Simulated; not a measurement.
## Run report: WH8SO, geometry relaxation (part 1 of 2)

WH8SO, computed with RKS PBE0-D4/def2-SVP.

The input holds or restrains some coordinates. It belongs to a series of runs on one base structure; here: pulled along the bonds that form and break, towards end A. Figures and captions count atoms from 1; the log counts them from 0 in places.

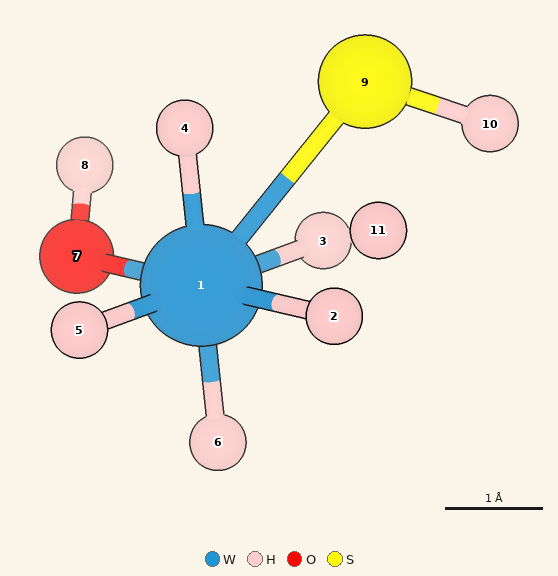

*The structure as given in the input (ball-and-stick view, seen at a tilt; atoms are numbered from 1 in the order of the input). Sticks mark near contacts.*

### Input file
```yaml
crystal:
  periodic: [false, false, false]
  atoms:
    - { symbol: W, position_ang: [0.0, 0.0, 0.0] }
    - { symbol: H, position_ang: [0.0, 0.0, 2.07] }
    - { symbol: H, position_ang: [1.72, 0.0, 0.0] }
    - { symbol: H, position_ang: [0.0, 1.72, 0.0] }
    - { symbol: H, position_ang: [-1.72, 0.0, 0.0] }
    - { symbol: H, position_ang: [0.0, -1.72, 0.0] }
    - { symbol: O, position_ang: [0.0, 0.0, -1.94] }
    - { symbol: H, position_ang: [0.5278, 0.7924, -2.2771] }
    - { symbol: S, position_ang: [1.7875, 1.8621, 0.8577] }
    - { symbol: H, position_ang: [2.8002, 1.2341, 1.5926] }
    - { symbol: H, position_ang: [0.7102, 0.7399, 2.0854] }
basis:
  gaussian: { orbitals: def2-SVP }
hamiltonian:
  xc: pbe0
  dispersion: d4
relax:
  f_tol: 0.15
  max_steps: 25
  restrain:
    - { distance: [0, 8], at: 3.62, k: 30.0 }
    - { distance: [10, 1], at: 1.86, k: 30.0 }
    - { distance: [0, 1], at: 1.72, k: 30.0 }
    - { distance: [10, 8], at: 1.4, k: 30.0 }
```

Run on 2 threads of Intel Xeon @ 2.50GHz (Skylake/Cascade Lake), 12 GiB of memory available, shared host.

Launched with:
```bash
dft run input.yaml --threads 2 --pin off --max-ram 3072MiB --backend cpu --events-out ev --progress --plain --runs-dir out
```

### Output
```
The last accepted step is kept in [file] (removed where the run ends without a failure and the disk answers)
Engine: dft, x86_64-unknown-linux-gnu
Functional definition: PBE0
  parameter a = 0.25
  parameter kappa = 0.804
  parameter beta = 0.06672455060314922
  exchange = (1 - a)*pbe_x(kappa = kappa, mu = beta*pi^2/3) + a*exact_x
  correlation = pbe_c(beta = beta)
1118 factors; integrals over basis functions are off by at most 2.0e-4 eV
mean field evaluation 1: about -14815.7388 eV, gradient 4.5e1 eV
mean field evaluation 2: about -14757.0063 eV, gradient 1.7e2 eV
mean field evaluation 4: about -14817.5306 eV, gradient 3.1e1 eV
mean field evaluation 8: about -14820.2429 eV, gradient 3.9e-1 eV
mean field evaluation 16: about -14820.2436 eV, gradient 1.7e-3 eV
mean field -14820.24362788 eV, -544.6339078025 hartree, gradient 4.2e-5 eV, S^2 0.000000; 2 other end points of the search recorded, 0 dependent functions left out
the calculation of the forces begins
reference -14820.24367335 eV, -544.6339094736 hartree; 23, 23 occupied and 81, 81 virtual orbitals, 1118 factors
relax step   1: F+E_penalty+E_count = -14820.47736306 eV  Δ(F+E_penalty+E_count) = +0.000e0 eV  max|allowed force component| = 5.279e0 eV/Å  E_restraint = 29.50478963 eV  max|allowed force component, restraints' pulls added| = 2.619e1 eV/Å  Δτ_max = 0.0000 Å  (60 SCF iters, accepted)
  distance W 0 - S 8 = 2.7200 Å
  distance H 10 - H 1 = 1.0257 Å
  distance W 0 - H 1 = 2.0700 Å
  distance H 10 - S 8 = 1.9817 Å
these checks for a lower state are left out or cut short: starts, cluster_reference, orbital_swaps, neighbouring_geometries, increment
1118 factors; integrals over basis functions are off by at most 5.8e-4 eV
mean field evaluation 32: about -14818.3604 eV, gradient 1.4e2 eV
mean field -14819.35072284 eV, -544.6010941475 hartree, gradient 2.7e-5 eV, S^2 0.000000; 0 other end points of the search recorded, 0 dependent functions left out
[... from here on the field's lines of each further geometry are left out, up to the last ...]
relax step   2: F+E_penalty+E_count = -14819.57029788 eV  Δ(F+E_penalty+E_count) = +9.071e-1 eV  max|allowed force component| = 5.459e0 eV/Å  E_restraint = 14.81357841 eV  max|allowed force component, restraints' pulls added| = 1.789e1 eV/Å  Δτ_max = 0.1985 Å  (55 SCF iters, accepted)
relax step   3: F+E_penalty+E_count = -14819.44126260 eV  Δ(F+E_penalty+E_count) = +1.290e-1 eV  max|allowed force component| = 5.492e0 eV/Å  E_restraint = 5.68912617 eV  max|allowed force component, restraints' pulls added| = 9.888e0 eV/Å  Δτ_max = 0.1994 Å  (55 SCF iters, accepted)
relax step   4: F+E_penalty+E_count = -14820.65359703 eV  Δ(F+E_penalty+E_count) = -1.212e0 eV  max|allowed force component| = 2.901e0 eV/Å  E_restraint = 1.21494494 eV  max|allowed force component, restraints' pulls added| = 4.388e0 eV/Å  Δτ_max = 0.1947 Å  (52 SCF iters, accepted)
relax step   5: F+E_penalty+E_count = -14822.16650517 eV  Δ(F+E_penalty+E_count) = -1.513e0 eV  max|allowed force component| = 1.987e0 eV/Å  E_restraint = 0.08809095 eV  max|allowed force component, restraints' pulls added| = 1.987e0 eV/Å  Δτ_max = 0.1945 Å  (50 SCF iters, accepted)
relax step   6: F+E_penalty+E_count = -14823.20538458 eV  Δ(F+E_penalty+E_count) = -1.039e0 eV  max|allowed force component| = 2.544e0 eV/Å  E_restraint = 0.01483186 eV  max|allowed force component, restraints' pulls added| = 2.544e0 eV/Å  Δτ_max = 0.1950 Å  (40 SCF iters, accepted)
relax step   7: F+E_penalty+E_count = -14824.04763676 eV  Δ(F+E_penalty+E_count) = -8.423e-1 eV  max|allowed force component| = 2.826e0 eV/Å  E_restraint = 0.00981549 eV  max|allowed force component, restraints' pulls added| = 3.207e0 eV/Å  Δτ_max = 0.1951 Å  (37 SCF iters, accepted)
relax step   8: F+E_penalty+E_count = -14824.58388080 eV  Δ(F+E_penalty+E_count) = -5.362e-1 eV  max|allowed force component| = 2.111e0 eV/Å  E_restraint = 0.01952434 eV  max|allowed force component, restraints' pulls added| = 1.830e0 eV/Å  Δτ_max = 0.1940 Å  (38 SCF iters, accepted)
relax step   9: F+E_penalty+E_count = -14824.89606247 eV  Δ(F+E_penalty+E_count) = -3.122e-1 eV  max|allowed force component| = 1.541e0 eV/Å  E_restraint = 0.02381001 eV  max|allowed force component, restraints' pulls added| = 1.278e0 eV/Å  Δτ_max = 0.1996 Å  (37 SCF iters, accepted)
relax step  10: F+E_penalty+E_count = -14825.12646080 eV  Δ(F+E_penalty+E_count) = -2.304e-1 eV  max|allowed force component| = 7.783e-1 eV/Å  E_restraint = 0.00238729 eV  max|allowed force component, restraints' pulls added| = 6.707e-1 eV/Å  Δτ_max = 0.1948 Å  (34 SCF iters, accepted)
relax step  11: F+E_penalty+E_count = -14825.34196258 eV  Δ(F+E_penalty+E_count) = -2.155e-1 eV  max|allowed force component| = 5.618e-1 eV/Å  E_restraint = 0.00374967 eV  max|allowed force component, restraints' pulls added| = 5.618e-1 eV/Å  Δτ_max = 0.1956 Å  (33 SCF iters, accepted)
relax step  12: F+E_penalty+E_count = -14825.48645506 eV  Δ(F+E_penalty+E_count) = -1.445e-1 eV  max|allowed force component| = 1.058e0 eV/Å  E_restraint = 0.00642217 eV  max|allowed force component, restraints' pulls added| = 1.199e0 eV/Å  Δτ_max = 0.1949 Å  (37 SCF iters, accepted)
relax step  13: F+E_penalty+E_count = -14825.59585953 eV  Δ(F+E_penalty+E_count) = -1.094e-1 eV  max|allowed force component| = 4.972e-1 eV/Å  E_restraint = 0.00779687 eV  max|allowed force component, restraints' pulls added| = 4.412e-1 eV/Å  Δτ_max = 0.1994 Å  (37 SCF iters, accepted)
relax step  14: F+E_penalty+E_count = -14825.58882513 eV  Δ(F+E_penalty+E_count) = +7.034e-3 eV  max|allowed force component| = 1.053e0 eV/Å  E_restraint = 0.00714130 eV  max|allowed force component, restraints' pulls added| = 1.021e0 eV/Å  Δτ_max = 0.1910 Å  (32 SCF iters, rejected (line search))
relax step  15: F+E_penalty+E_count = -14825.62193020 eV  Δ(F+E_penalty+E_count) = -2.607e-2 eV  max|allowed force component| = 4.796e-1 eV/Å  E_restraint = 0.00789131 eV  max|allowed force component, restraints' pulls added| = 2.832e-1 eV/Å  Δτ_max = 0.0929 Å  (33 SCF iters, accepted)
the calculation of the forces begins
reference -14825.42448604 eV, -544.8243008282 hartree; 23, 23 occupied and 81, 81 virtual orbitals, 1120 factors
relax step  16: F+E_penalty+E_count = -14825.62856284 eV  Δ(F+E_penalty+E_count) = -6.633e-3 eV  max|allowed force component| = 4.770e-1 eV/Å  E_restraint = 0.00781428 eV  max|allowed force component, restraints' pulls added| = 1.012e-1 eV/Å  Δτ_max = 0.0974 Å  (32 SCF iters, accepted)
  distance W 0 - S 8 = 3.6156 Å
  distance H 10 - H 1 = 1.8678 Å
  distance W 0 - H 1 = 1.7108 Å
  distance H 10 - S 8 = 1.3811 Å
1120 factors; integrals over basis functions are off by at most 6.4e-4 eV
mean field evaluation 160: about -14825.3779 eV, gradient 4.4e-1 eV
```

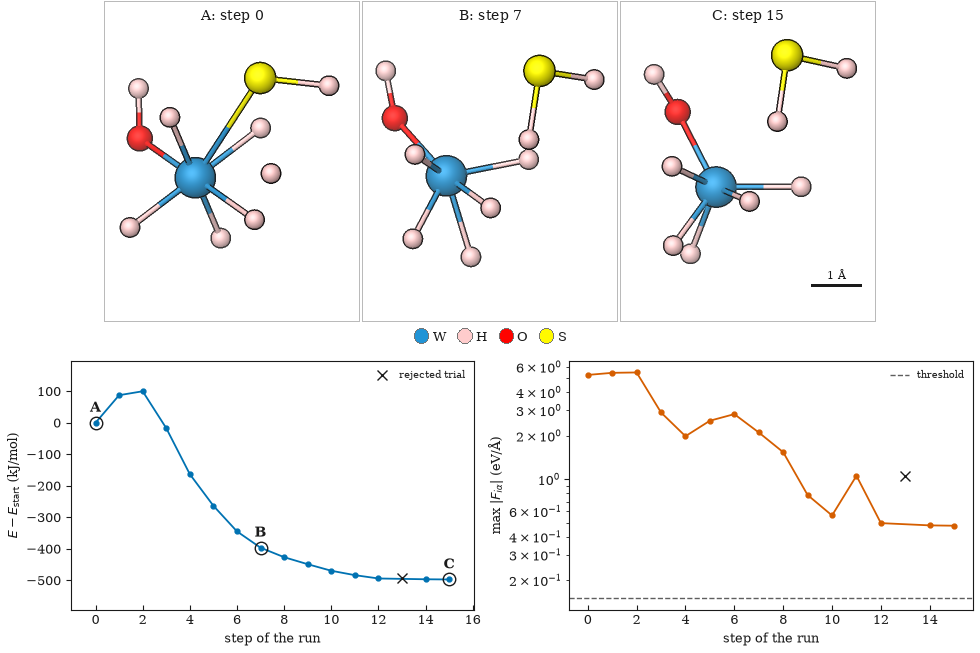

*Frames of the restrained relaxation (ball-and-stick view, seen at a tilt) above the curves, on which the letters mark them (the first geometry is step 0 here and step 1 in the log).*

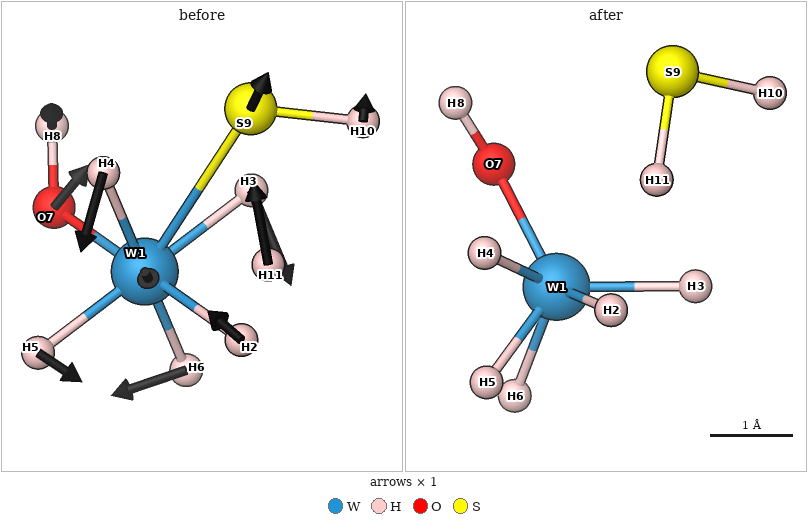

*Before (left) and after (right) the restrained relaxation, at one scale (ball-and-stick view, seen at a tilt). The black arrows give the displacements, at true length.*

The energy falls by 497.0 kJ/mol in 15 geometry steps. Largest force component: 5.3 eV/Å at the start, 0.48 eV/Å at the end. The line search rejected the trial step at point 13 (counted from 0) and went back. H3 moves most after the best rigid fit: 1.29 Å. By element the largest moves are H 1.29 Å, O 0.72 Å, S 0.59 Å, W 0.45 Å. Among the contacts that change: W1–S9 2.720 → 3.616 Å, S9–H11 1.982 → 1.381 Å, W1–H2 2.070 → 1.711 Å, W1–O7 1.940 → 1.863 Å. New bonds form: S9–H11 (1.98 → 1.38 Å). Bonds break: W1–S9 (2.72 → 3.62 Å). Among the angles that change: H4–W1–H6 180.0° → 118.0°, H3–W1–H5 180.0° → 119.7°, H2–W1–O7 180.0° → 132.5°. (Atoms are counted from 1 in the order of the input.)

```
mean field -14825.42444316 eV, -544.8242992524 hartree, gradient 1.0e-5 eV, S^2 0.000000; 1 other end points of the search recorded, 0 dependent functions left out
the calculation of the forces begins
reference -14825.42448604 eV, -544.8243008282 hartree; 23, 23 occupied and 81, 81 virtual orbitals, 1120 factors
Total energy: -14825.62860572 eV, -544.8318020881 hartree
Atom 0 at     0.065297    -0.417451    -0.144855 Å, force    -0.016313     0.253572     0.288072 eV/Å
Atom 1 at     0.002923     0.181932     1.456294 Å, force    -0.053025    -0.227054    -0.275202 eV/Å
Atom 2 at     1.367925    -0.888522     0.856920 Å, force     0.006515     0.009970     0.005635 eV/Å
Atom 3 at    -0.730319     1.005545     0.133522 Å, force     0.036203     0.003184    -0.002623 eV/Å
Atom 4 at    -1.502428    -0.435032     0.462015 Å, force    -0.005007    -0.040557    -0.025439 eV/Å
Atom 5 at    -0.864277    -1.791205    -0.523510 Å, force     0.021474     0.041378     0.031096 eV/Å
Atom 6 at     0.552665     0.365376    -1.764033 Å, force     0.013719     0.066712    -0.031565 eV/Å
Atom 7 at     0.527216     1.277650    -2.079298 Å, force     0.003615    -0.101234     0.059845 eV/Å
Atom 8 at     2.164022     2.303321     0.980077 Å, force    -0.474992    -0.373293     0.247762 eV/Å
Atom 9 at     3.084132     1.390691     1.359493 Å, force    -0.009192     0.010972    -0.022967 eV/Å
Atom 10 at     1.158543     1.636194     1.651975 Å, force     0.477002     0.356351    -0.274615 eV/Å
Dipole moment:     0.236215     0.099506    -0.161031 e Å
```

### Trajectory as extended XYZ (Å, eV, eV/Å), 16 frames, from step=1 to step=16
```
11
Properties=species:S:1:pos:R:3:forces:R:3 step=1 energy=-14820.47736
W     0.0000    0.0000    0.0000    3.5028   4.4249  -5.2791
H     0.0000    0.0000    2.0700    1.0364   1.2378   0.3489
H     1.7200    0.0000    0.0000    1.6966  -2.2411   1.0606
H     0.0000    1.7200    0.0000   -2.0725   1.5592   0.1441
H    -1.7200    0.0000    0.0000   -0.7961  -1.4053   1.2120
H     0.0000   -1.7200    0.0000   -0.8449  -0.9626   0.8236
O     0.0000    0.0000   -1.9400    1.1276   1.6702   3.0916
H     0.5278    0.7924   -2.2771   -0.9098  -1.3192   0.2517
S     1.7875    1.8621    0.8577   -0.5158  -1.1792   0.2103
H     2.8002    1.2341    1.5926   -0.3020  -0.0377  -0.8742
H     0.7102    0.7399    2.0854   -1.9222  -1.7469  -0.9895
11
Properties=species:S:1:pos:R:3:forces:R:3 step=2 energy=-14819.57030
W    -0.0752   -0.0722   -0.0178    5.1932   5.4588  -4.0705
H    -0.0802   -0.0821    1.9921    0.8782   1.1282  -0.2639
H     1.7291   -0.0196    0.0103    1.0196  -2.0983   0.8602
H    -0.0177    1.7284    0.0023   -2.1093   0.9795   0.4586
H    -1.7322   -0.0134    0.0107   -1.7937  -1.6174   1.0315
H    -0.0083   -1.7334    0.0072   -1.2387  -1.8272   0.9092
O     0.0051    0.0080   -1.9206    0.9952   1.4605   2.3779
H     0.5231    0.7857   -2.2746   -0.7395  -1.0449   0.0510
S     1.8347    1.9253    0.9697   -1.7787  -1.6983   0.3719
H     2.8097    1.2268    1.5941    0.5145  -0.2668  -0.3464
H     0.8376    0.8749    2.0151   -0.9409  -0.4741  -1.3796
```
